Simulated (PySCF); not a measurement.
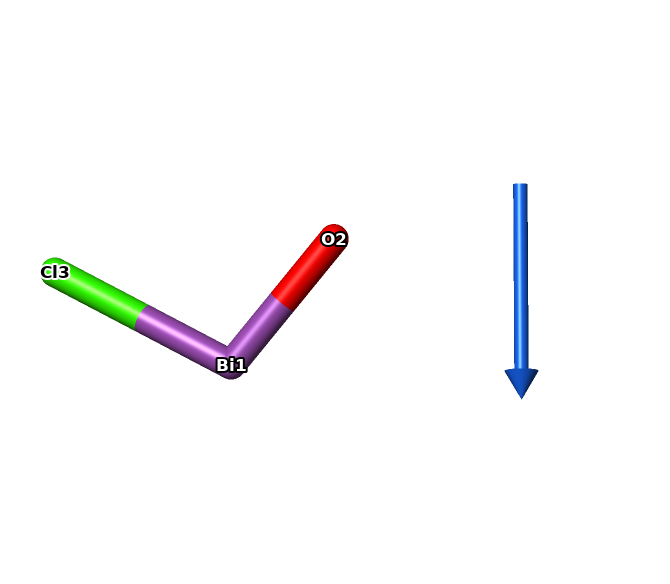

The arrow beside the molecule shows the direction of the dipole moment, from the negative to the positive end (its length means nothing). The geometry was computed by an optimisation with PBE0/def2-TZVP with core potentials. Method: RKS-based PBE0, Bi def2-TZVP with ECP60, O def2-TZVP, Cl def2-TZVP; scalar-relativistic core potentials; density fitting (PySCF 2.14.0).

How large is the dipole moment?

Answer. 4.73 D; it points from the side of O2 to the side of Bi1 (the outermost atoms at the two ends).

Cost: the PySCF run behind this (3 atoms in its input) needed 24 s of wall time on 4 threads (processor not recorded).
